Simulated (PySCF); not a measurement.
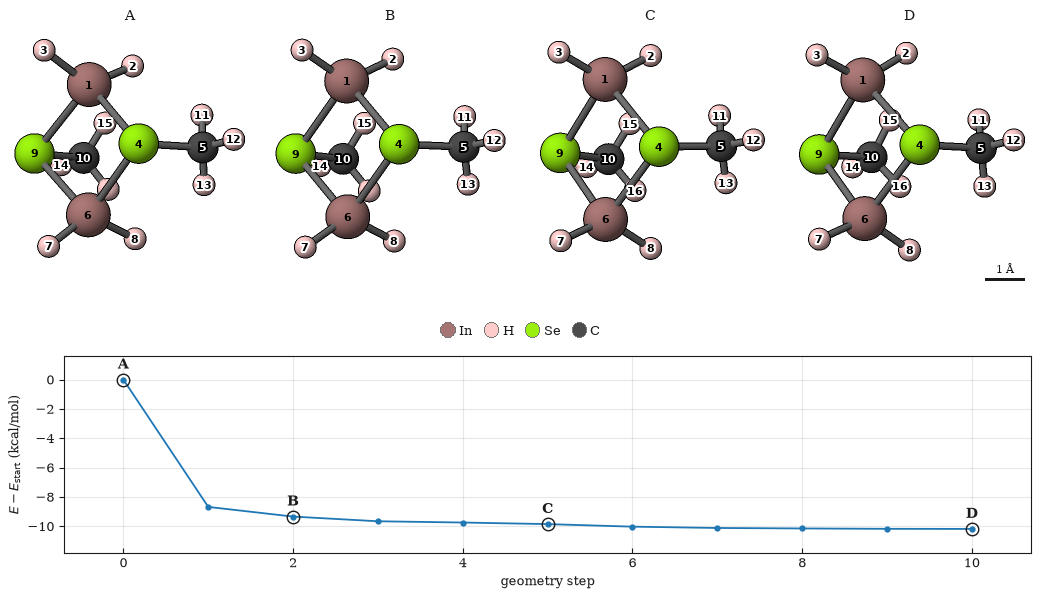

Frames of a relaxation of C₂H₁₀In₂Se₂, marked on the history of the run. The picture is a ball-and-stick view, seen from a free direction.

The start comes from GFN2-xTB. Its atoms were then displaced at random by about 0.03 Å.

Theory: PBE0-D3(BJ)/def2-SVP geometry optimisation, gas phase (PySCF 2.14.0, density-fitted response routines). 

**Describe the path.**

After 10 geometry steps the energy has fallen by 10.2 kcal/mol. The largest move after the best rigid fit is that of H2, 0.38 Å. Largest moves by element: H 0.38 Å, In 0.25 Å, C 0.23 Å, Se 0.13 Å. Some distances before and after: In1–H2 1.612 → 1.729 Å, In1–Se4 2.633 → 2.711 Å, In1–H3 1.787 → 1.719 Å, In6–H7 1.657 → 1.718 Å. Bond angles that change, for instance: H11–C5–H13 117.2° → 109.8°, Se4–In1–Se9 100.7° → 94.8°, Se4–C5–H11 105.1° → 110.3°. From step 0 to 2: H2 moves most (0.18 Å), energy −9.34 kcal/mol. From step 2 to 5: H atoms move most (0.23 Å), energy −0.51 kcal/mol. From step 5 to 10: H16 moves most (0.20 Å), energy −0.33 kcal/mol.

A run of the PBE0-D3(BJ)/def2-SVP geometry optimisation behind this (16 atoms in its input) took 5.6 min on one thread of Intel Xeon Platinum 8375C, with a peak memory of 1.2 GiB. The host was shared with other jobs.
